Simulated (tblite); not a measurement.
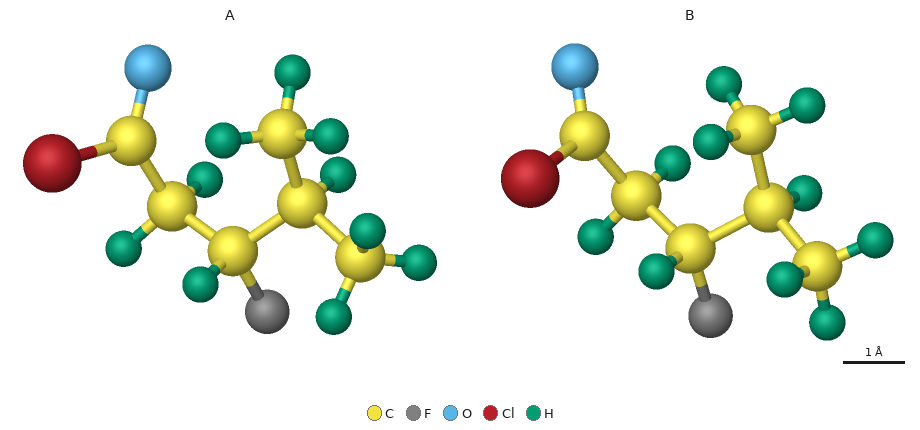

Two geometries of C₆H₁₀ClFO, drawn at one scale. One is the start of a relaxation, the other its converged end. A ball-and-stick model, seen at a tilt.

The calculation used tblite 0.8.0, GFN2-xTB geometry optimisation, gas phase. 

Which geometry has the lower energy?

Answer. Structure B is the relaxed one. Over 114 geometry steps the energy falls by 23.8 kcal/mol. The largest move after the best rigid fit is that of an H atom, 1.07 Å. By element the largest moves are H 1.07 Å, O 0.57 Å, Cl 0.44 Å, F 0.31 Å, C 0.20 Å. Among the contacts that change: C–H 1.157 → 1.087 Å, C–O 1.241 → 1.184 Å, C–C 1.489 → 1.532 Å, C–H 1.134 → 1.095 Å. Bond angles that change, for instance: C–C–Cl 120.1° → 113.1°, H–C–H 102.1° → 107.9°, C–C–C 116.9° → 111.3°. Groups turn about C–C by about 60°, C–C by about 35°, C–C by about 30°.

The GFN2-xTB geometry optimisation behind this (19 atoms in its input) took 0.88 s on one thread of Intel Xeon Platinum 8559C, with a peak memory of 0.18 GiB. The host was shared with other jobs, which can slow a run.
